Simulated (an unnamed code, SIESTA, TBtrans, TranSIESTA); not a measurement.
# Pb(111) with the stacking steps - - -: electron transport, part 2 of 4

Aim: how much does the transmission of Pb(111) with the stacking steps - - - hang on the level of theory? The current runs along the third cell vector; the first and last atoms are layers of the leads.

SIESTA 5.4.2, TranSIESTA 5.4.2, TBtrans 5.4.2 and the unnamed code; PBE, numerical atomic orbitals (DZP), PseudoDojo norm-conserving files converted to PSML; other levels are named step by step (the session's first sound run).

So far. Step 2 (One principal layer of the lead): SIESTA lists orbital radii in bohr. The longest on the lead's atoms, 7.64 bohr, is 4.04 Å, so two such orbitals overlap up to 8.09 Å; the nearest atoms of layers two apart are 11.80 Å apart. The projectors of the pseudopotentials let the Hamiltonian reach a little farther than the overlap. Step 3 (Self-consistent junction, 0 V, case PBE, DZP): The open region is not held to a fixed charge; it ends 0.0050 electron over neutrality, which is small.

## (4) T(E) at 0 V, case PBE, DZP

This step: PBE, numerical atomic orbitals (DZP), PseudoDojo norm-conserving files converted to PSML; open system by non-equilibrium Green functions (TBtrans 5.4.2).

With the Hamiltonian fixed, the transmission follows on an energy grid along the real axis; no further self-consistency is needed.

Contents of TBT.fdf:

```
TS.Voltage 0 eV
%block TBT.k
  14 0 0 0.0
  0 14 0 0.0
  0 0 1 0.0
%endblock TBT.k
%block TBT.Contour.line
  from -1.02 eV to 1.02 eV
  delta 0.04 eV
  method mid-rule
%endblock TBT.Contour.line
TBT.T.Bulk true
TBT.DOS.Gf true
TBT.T.Eig 0
TBT.Elecs.Eta 0.0001 eV
%include DEV.fdf
```

Command:

```console
> OMP_NUM_THREADS=1 mpirun -n 4 tbtrans TBT.fdf > dzp.tbt0.out
```

Numbers of over 12 decimals in the logs are rounded to 6 here.

Output:

```text
[set-up: chosen lines alone; mixer, timer, moment and ruler lines and repeats of a warning are left out throughout]
                           *  WELCOME TO TBtrans  *
reinit: Reading from file TBT.fdf
reinit: System Label: DEV
tbt: Number of transport k-points = 100
tbt: Electronic temperature (reference)             =  300.0000 K
tbt: No applied bias
tbt:           >> Electrodes <<
tbt: >> Left
tbt:   Chemical shift                               =    0.000000 eV
tbt:   Electronic temperature                       =  300.000000 K
tbt:   Electrode self-energy imaginary Eta          =  0.1000E-03 eV
tbt: >> Right
tbt:   Chemical shift                               =    0.000000 eV
tbt:   Electronic temperature                       =  300.000000 K
tbt:   Electrode self-energy imaginary Eta          =  0.1000E-03 eV
ts:              >> TBtrans contour <<
 Left principal cell is perfect!
 Right principal cell is perfect!
Region (9): [A]-device
  [ 4 -- 12 ]
  [ 1 -- 3 ]
  [ 4 -- 5 ]
  [ 13 -- 15 ]
  [ 11 -- 12 ]
Region (5): [TRI] device region
tbt: Estimated file size of DEV.TBT.nc: 5.319 MB
[...]
Currents (ensure entire Fermi function window):
Left -> Right, V [V] / I [A]:  0.00000     V /  0.00000     A
Left -> Right, V [V] / P [W]:  0.00000     V /  0.00000     W
```

This step gave:

```yaml
transmission_at_the_fermi_level: 1.100
open_channels_of_the_lead: 1.229
conductance: 1.111 G₀
conductance_per_area: 7.85e14 S/m²
```

One spin. Table of transmission by energy, zero at the Fermi level:

| energy (eV) | transmission |
| --- | --- |
| -1.000 | 0.958 |
| -0.880 | 0.974 |
| -0.760 | 0.978 |
| -0.640 | 1.12 |
| -0.560 | 1.15 |
| -0.520 | 1.13 |
| -0.400 | 1.10 |
| -0.280 | 0.967 |
| -0.160 | 1.05 |
| -0.040 | 1.10 |
| 0.000 | 1.10 |
| 0.040 | 1.14 |
| 0.160 | 1.09 |
| 0.280 | 1.09 |
| 0.400 | 1.17 |
| 0.440 | 1.19 |
| 0.520 | 1.18 |
| 0.640 | 1.12 |
| 0.760 | 1.12 |
| 0.800 | 1.14 |
| 0.880 | 1.16 |
| 1.000 | 1.22 |

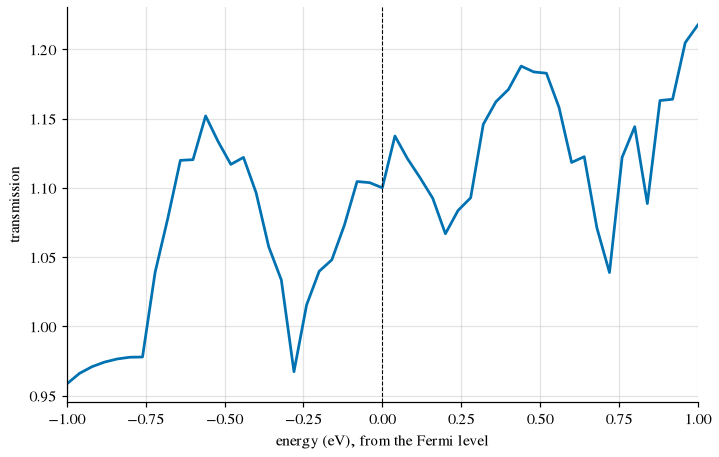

Transmission against energy.

At the mean Fermi level; k in fractions of b1, b2. Transmission by k, the first 40 of 100 rows:

| k1 | k2 | weight | t |
| --- | --- | --- | --- |
| -0.4286 | -3.97e-17 | 0.0102 | 0.9999 |
| -0.3571 | -4.71e-18 | 0.0102 | 1.877 |
| -0.2857 | -3.45e-18 | 0.0102 | 1.975 |
| -0.2143 | -1.99e-17 | 0.0102 | 0.9983 |
| -0.1429 | -1.73e-18 | 0.0102 | 0.9999 |
| -0.07143 | -8.63e-19 | 0.0102 | 1 |
| 0 | 0 | 0.005102 | 1 |
| 0.5 | 3.29e-17 | 0.005102 | 2.25e-10 |
| -0.4286 | 0.07143 | 0.0102 | 0.9709 |
| -0.3571 | 0.07143 | 0.0102 | 0.9994 |
| -0.2857 | 0.07143 | 0.0102 | 1.984 |
| -0.2143 | 0.07143 | 0.0102 | 0.9849 |
| -0.1429 | 0.07143 | 0.0102 | 0.9998 |
| -0.07143 | 0.07143 | 0.0102 | 0.9999 |
| 0 | 0.07143 | 0.0102 | 1 |
| 0.07143 | 0.07143 | 0.0102 | 1 |
| 0.1429 | 0.07143 | 0.0102 | 0.9999 |
| 0.2143 | 0.07143 | 0.0102 | 0.9998 |
| 0.2857 | 0.07143 | 0.0102 | 0.985 |
| 0.3571 | 0.07143 | 0.0102 | 1.984 |
| 0.4286 | 0.07143 | 0.0102 | 0.9994 |
| 0.5 | 0.07143 | 0.0102 | 0.9709 |
| -0.4286 | 0.1429 | 0.0102 | 1.65e-8 |
| -0.3571 | 0.1429 | 0.0102 | 0.9999 |
| -0.2857 | 0.1429 | 0.0102 | 0.9998 |
| -0.2143 | 0.1429 | 0.0102 | 1.883 |
| -0.1429 | 0.1429 | 0.0102 | 0.9989 |
| -0.07143 | 0.1429 | 0.0102 | 0.9998 |
| 0 | 0.1429 | 0.0102 | 0.9999 |
| 0.07143 | 0.1429 | 0.0102 | 0.9999 |
| 0.1429 | 0.1429 | 0.0102 | 0.9999 |
| 0.2143 | 0.1429 | 0.0102 | 0.9998 |
| 0.2857 | 0.1429 | 0.0102 | 0.9989 |
| 0.3571 | 0.1429 | 0.0102 | 1.883 |
| 0.4286 | 0.1429 | 0.0102 | 0.9998 |
| 0.5 | 0.1429 | 0.0102 | 0.9999 |
| -0.4286 | 0.2143 | 0.0102 | 1.279 |
| -0.3571 | 0.2143 | 0.0102 | 1.279 |
| -0.2857 | 0.2143 | 0.0102 | 0.2291 |
| -0.2143 | 0.2143 | 0.0102 | 0.838 |

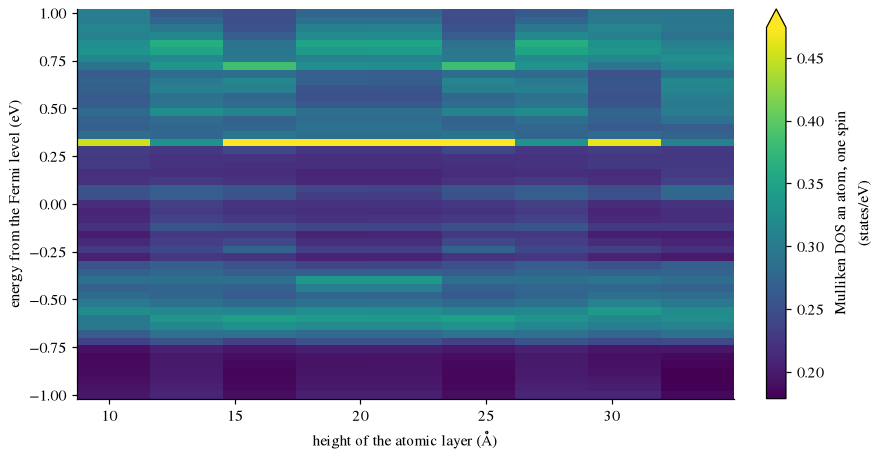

Mulliken DOS an atom, one spin over height of the atomic layer and energy from the Fermi level.

One spin. Table of open channels of the lead by energy, zero at the Fermi level:

| energy (eV) | open channels of the lead |
| --- | --- |
| -1.000 | 1.05 |
| -0.920 | 1.05 |
| -0.800 | 1.05 |
| -0.720 | 1.14 |
| -0.600 | 1.23 |
| -0.520 | 1.29 |
| -0.400 | 1.26 |
| -0.320 | 1.26 |
| -0.200 | 1.17 |
| -0.120 | 1.23 |
| 0.000 | 1.23 |
| 0.120 | 1.26 |
| 0.200 | 1.26 |
| 0.320 | 1.26 |
| 0.400 | 1.35 |
| 0.480 | 1.44 |
| 0.600 | 1.38 |
| 0.720 | 1.32 |
| 0.800 | 1.41 |
| 0.880 | 1.47 |
| 1.000 | 1.54 |

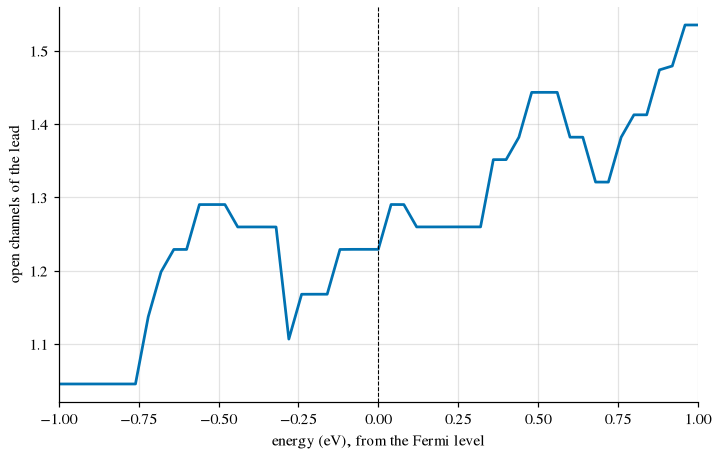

Open channels of the lead against energy.

One spin; device region. Table of density of states, device by energy, zero at the Fermi level; read off at these points:

| energy (eV) | density of states, device (states/eV) |
| --- | --- |
| -1.000 | 1.79 |
| -0.880 | 1.72 |
| -0.760 | 1.80 |
| -0.640 | 2.83 |
| -0.600 | 2.97 |
| -0.520 | 2.61 |
| -0.400 | 2.68 |
| -0.280 | 1.92 |
| -0.160 | 1.92 |
| -0.040 | 1.97 |
| 0.000 | 2.02 |
| 0.040 | 2.28 |
| 0.160 | 1.95 |
| 0.280 | 2.08 |
| 0.320 | 4.20 |
| 0.400 | 2.48 |
| 0.480 | 2.69 |
| 0.520 | 2.49 |
| 0.640 | 2.61 |
| 0.720 | 2.98 |
| 0.760 | 2.81 |
| 0.880 | 2.71 |
| 1.000 | 2.46 |

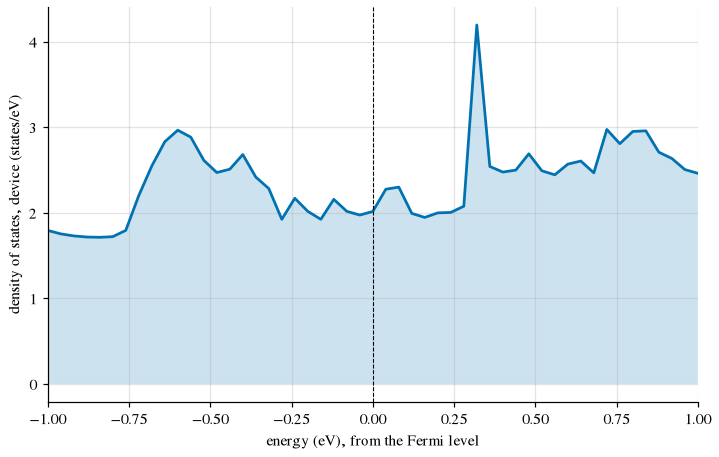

Density of states, device against energy.

The conductance is 1.11 G0. By hand: With G0 = 2e²/h = 77.48 µS, G = 1.11 × 77.48 µS = 86.0 µS, a resistance of 11.6 kΩ a cell. Per area that is a resistance of 0.00127 Ω µm², or 0.140 fΩ m² once the contact resistance of the lead's 1.248 channels (thermal mean) is taken off.

## (5) The same cell by plane waves

This step: PBE, plane waves with PAW; transmission by layers (unnamed code).

Plane waves have no basis tied to the atoms, so this run checks the orbital bases from outside. It uses PAW potentials and a periodic cell whose end atoms stand for the leads. Level: PBE, plane waves with PAW; transmission by layers.

Contents of input.yaml:

```yaml
crystal:
  lattice:
    - [3.5567471094, 0.0, 0.0]
    - [1.7783735547, 3.0802333515, 0.0]
    - [0.0, 0.0, 43.5610778104]
  atoms:
    - { symbol: Pb, position: [0.0, 0.0, 0.0333333333] }
    - { symbol: Pb, position: [0.333333333, 0.333333333, 0.1] }
    - { symbol: Pb, position: [0.666666667, 0.666666667, 0.1666666667] }
    - { symbol: Pb, position: [0.0, 0.0, 0.2333333333] }
    - { symbol: Pb, position: [0.333333333, 0.333333333, 0.3] }
    - { symbol: Pb, position: [0.666666667, 0.666666667, 0.3666666667] }
    - { symbol: Pb, position: [0.333333333, 0.333333333, 0.4333333333] }
    - { symbol: Pb, position: [0.0, 0.0, 0.5] }
    - { symbol: Pb, position: [0.666666667, 0.666666667, 0.5666666667] }
    - { symbol: Pb, position: [0.0, 0.0, 0.6333333333] }
    - { symbol: Pb, position: [0.333333333, 0.333333333, 0.7] }
    - { symbol: Pb, position: [0.666666667, 0.666666667, 0.7666666667] }
    - { symbol: Pb, position: [0.0, 0.0, 0.8333333333] }
    - { symbol: Pb, position: [0.333333333, 0.333333333, 0.9] }
    - { symbol: Pb, position: [0.666666667, 0.666666667, 0.9666666667] }
kpoints:
  mp_grid: { grid: [8, 8, 1] }
hamiltonian:
  xc: pbe
scf:
  occupations: { method: fermi_dirac, width: 0.05 }
output:
  transmission: { leads: [[0, 3]], e_range: [-1.0, 1.0], de: 0.04, kmesh: [14, 14] }
  write_potential: true
  write_density: true
  volumetric_format: npy
```

Command:

```console
> dft run input.yaml --threads 4 --pin off --max-ram 8192MiB --backend cpu --events-out ev --progress --plain --runs-dir out
```

Output:

```text
Engine: dft, aarch64-unknown-linux-gnu
Pseudopotentials: kind: paw
Pseudopotential: Pb, paw, valence charge 14, recommended cutoff 420 eV (normal), Pb.paw
Functional definition: PBE
  parameter kappa = 0.804
  parameter beta = 0.066725
  exchange = pbe_x(kappa = kappa, mu = beta*pi^2/3)
  correlation = pbe_c(beta = beta)
Crystal: 15 atoms, lattice volume = 477.238 Å³
Basis set: ecut = 420 eV, 9211 PW (Γ)
Bands: 126, of which v1, the nominal top of the filled ones, is band 105 counted from 1 (104 counted from 0)
Symmetry: 12 space group operations
Space group: P-3m1 (ITA 164), of the structure as read, at distance tolerance 7.8e-5 Å
k-points: 10 of 64
Non-local potential: Pb, projectors of the file, l = 0: 2, l = 1: 2, l = 2: 2, l = 3: 2
PAW form: soft (Blöchl's): semilocal exchange-correlation on the pseudo side does not see the compensation charge
PAW one-centre angular grid: Pb, 590 points (default); XC on 64 Gauss nodes
Initial density: superposition of atomic densities (neutral atoms: chi_scale 0, normalization atom), corrected by the library's trained network
Initial wavefunctions: pseudopotential atomic-orbital guess
Functional: x = pbe(κ = 0.804, μ = 0.219515), c = pbe(β = 0.066725)
SCF iter   1: F=—  HF=-178596.320549 eV  |F-HF|=—  |Δ(HF+E_count)|=         —  Δρ=6.78e-4  dr2=1.13e-1  ethr=1.77e-3  ⟨swp⟩=7.7  Hψ=5804  notcnv=0  defer=12
preconditioner: auto → Kerker (q_TF=auto, 2.379 Å⁻¹)  [metal: Δε(μ)=0.031 eV  Ē_g=15.909 eV  σ=0.050 eV  W_gap=0.15  n_scr=134 (ndim 8)  ℏωp=24.6 eV  f_vac=0.000  D(μ)=6.46/eV (n_scr^D=20)]
SCF iter   2: F=—  HF=-178596.321673 eV  |F-HF|=—  |Δ(HF+E_count)|=   1.12e-3  Δρ=4.71e-4  dr2=6.54e-2  ethr=5.36e-5  ⟨swp⟩=1.8  Hψ=1480  notcnv=0  defer=20
SCF iter   3: F=—  HF=-178596.321231 eV  |F-HF|=—  |Δ(HF+E_count)|=   4.42e-4  Δρ=1.06e-4  dr2=4.35e-3  ethr=3.11e-5  ⟨swp⟩=1.0  Hψ=1174  notcnv=0  defer=20
SCF iter   4: F=—  HF=-178596.321209 eV  |F-HF|=—  |Δ(HF+E_count)|=   2.17e-5  Δρ=4.85e-5  dr2=2.45e-4  ethr=2.07e-6  ⟨swp⟩=1.0  Hψ=1174  notcnv=0  defer=20
SCF iter   5: F=—  HF=-178596.321200 eV  |F-HF|=—  |Δ(HF+E_count)|=   8.63e-6  Δρ=1.37e-5  dr2=9.81e-6  ethr=1.17e-7  ⟨swp⟩=1.0  Hψ=1174  notcnv=0  defer=20
SCF iter   6: F=—  HF=-178596.321151 eV  |F-HF|=—  |Δ(HF+E_count)|=   4.90e-5  Δρ=4.26e-6  dr2=1.42e-6  ethr=4.67e-9  ⟨swp⟩=1.8  Hψ=1241  notcnv=0  defer=20
SCF iter   7: F=-178596.321151 eV  HF=-178596.321151 eV  |F-HF|=3.80e-8  |Δ(HF+E_count)|=   1.62e-8  Δρ=1.50e-6  dr2=5.14e-8  ethr=4.76e-11  ⟨swp⟩=9.0  Hψ=4930  notcnv=0
SCF 1 converged in 7 iterations: F = -178596.321151 eV  dr2 = 5.14e-8
  greatest PAW one-centre occupation: 0.978 electrons in one spin orbital (limit 2), on the Pb atom at site 10 (counted from 0), in its partial waves of l = 2
transmission: 131 of 1296 steps passed
transmission: 263 of 1296 steps passed
[...]
transmission: 1296 of 1296 steps passed
SCF converged after 7 iterations
Free energy (F): -178596.321151 eV
Harris-Foulkes:  -178596.321151 eV  (|F-HF|=3.80e-8)
Internal energy: -178596.268744 eV  (E = F + TS)
E sigma→0 (E₀):  -178596.294948 eV
Entropy (-TS):   -0.052407 eV (-3.494 meV/atom)
Fermi energy:    10.348303 eV
--- Per-component energies (eV) ---
  E_band       = -690.144856
  E_kinetic    = 4325.771861
  E_local      = -15703.662276  (includes V_loc(G=0)·N_el)
  E_nonlocal   = 5243.009614
  E_hartree    = 6223.427547
  E_xc         = -3308.464056
  E_vxc        = -1983.005074  (∫ρ·V_xc dr)
  E_paw        = -156082.225001  (= ΣΔE_a)
  E_vpaw       = -5019.111975  (= ΣTr[D̂ρ^β])
  E_aug_tail   = 0.000741  (compensation charges beyond the density's cutoff)
  E_ewald      = -19294.127175
  E_smearing   = -0.052407  (= −TS)
  E_closure    = 0.000000  (closes the sum)
  Σ components = -178596.321151   (vs F -178596.321151, Δ=0.00e0)
--- Band table (eV; the first three rows and the last of 10) ---
  k-point 0: bands = [... 101 lower, 14.3863, 15.5941, 15.5941, 15.6020, 15.6020, 15.7147, 15.7147, 15.7208, ... 17 higher]
  k-point 1: bands = [... 101 lower, 13.2943, 13.4534, 13.4580, 13.6499, 13.7497, 13.8616, 14.0757, 14.3369, ... 17 higher]
  k-point 2: bands = [... 101 lower, 10.6387, 10.6958, 10.9927, 11.1483, 11.3059, 11.5382, 12.0067, 12.0529, ... 17 higher]
  k-point 9: bands = [... 101 lower, 8.3565, 8.3874, 8.5047, 8.7003, 9.1584, 9.2767, 9.3731, 9.4201, ... 17 higher]
--- Transmission ---
  basis      : 91 plane waves across, 54 finite elements along
  points     : 24, standing for a mesh of 14 x 14
  energies   : 51 from -1.000000 to 1.000000 eV about the Fermi level, 0.040000 eV apart; the leads are filled to 0.000000 eV, and channels, transmission and decay are at 0.000000 eV
  crystal 0  : Pb3, at the sites [0, 3], period 8.7122 Å, over 37.75 Å; its Hamiltonian steps by up to 10.1 meV
    offset         : up to 0.0000 Å between an atom of the period and one for which it stands
    channels       : 1.290816e0 a spin
    conductance    : none, the energies end too early or step too widely for 300 K: set another output.transmission.e_range or a lower de, or, where they end at an eighth of basis.ecutwfc, a higher one
    slowest decay  : 0.0631 /Å at (-0.4286, 0.1429)
  junction   : crystal 0 to crystal 0, -0.00 to 34.85 Å
    transmission   : 1.136721e0 a spin
    conductance    : none, the energies end too early or step too widely for 300 K: set another output.transmission.e_range or a lower de, or, where they end at an eighth of basis.ecutwfc, a higher one
```

The job ended after 63 s (4 threads; peak memory 1.6 GiB).

This step gave:

- free energy: -178596.3212 eV
- transmission at the Fermi level: 1.137

One spin. The transmission by energy, zero at the Fermi level:

| energy (eV) | transmission |
| --- | --- |
| -1.000 | 0.966 |
| -0.800 | 1.03 |
| -0.600 | 1.16 |
| -0.400 | 1.06 |
| -0.200 | 1.05 |
| 0.000 | 1.14 |
| 0.200 | 1.09 |
| 0.400 | 1.16 |
| 0.440 | 1.18 |
| 0.600 | 1.10 |
| 0.800 | 1.16 |
| 1.000 | 1.26 |

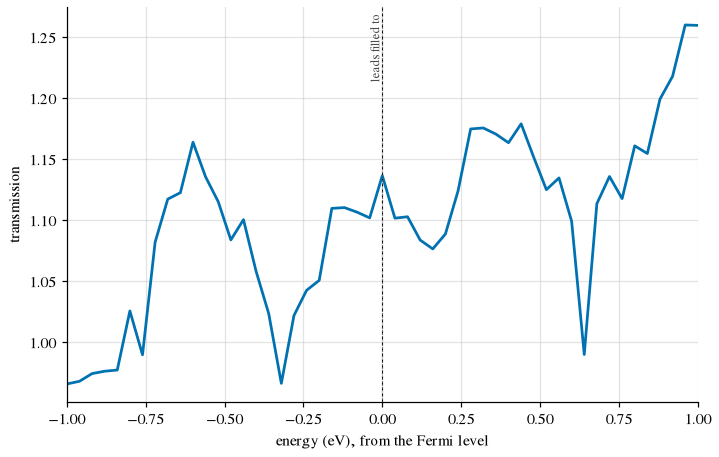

Transmission against energy.

One spin. Table of open channels of the lead by energy, zero at the Fermi level:

| energy (eV) | open channels of the lead |
| --- | --- |
| -1.000 | 1.05 |
| -0.880 | 1.05 |
| -0.760 | 1.14 |
| -0.640 | 1.23 |
| -0.520 | 1.32 |
| -0.400 | 1.26 |
| -0.280 | 1.17 |
| -0.160 | 1.23 |
| -0.040 | 1.23 |
| 0.000 | 1.29 |
| 0.040 | 1.26 |
| 0.160 | 1.26 |
| 0.280 | 1.35 |
| 0.400 | 1.38 |
| 0.520 | 1.38 |
| 0.640 | 1.26 |
| 0.760 | 1.41 |
| 0.880 | 1.54 |
| 1.000 | 1.54 |

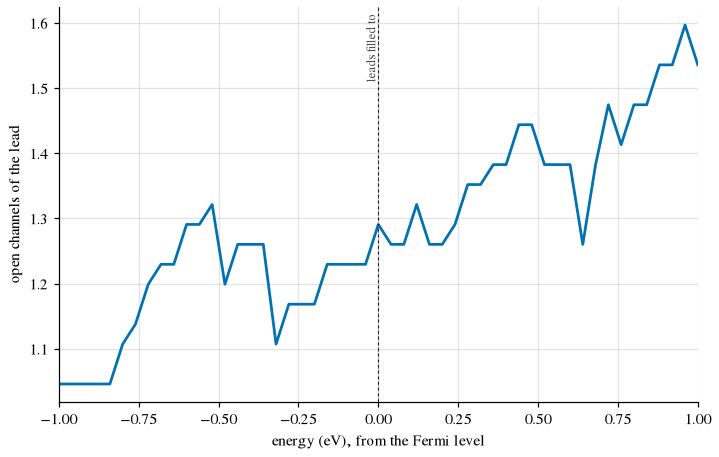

Open channels of the lead, plotted against energy.

The transmission at the Fermi level is 1.14.

The transmission at the Fermi level comes to 1.14.

(Part 2 of 4 ends here.)

[Logs are printed without paths, hosts, clocks, repeated set-up lines and the standing remarks that a program may print on its own settings, such as how far it seeks lower states.]

[Hosts, paths, dates, database ids (printed as entryN), source tags and the programs' standing remarks are cut or masked in the printed files.]

[The hand estimate by Mott's formula is printed only where it lies within 25 % of the full integral.]
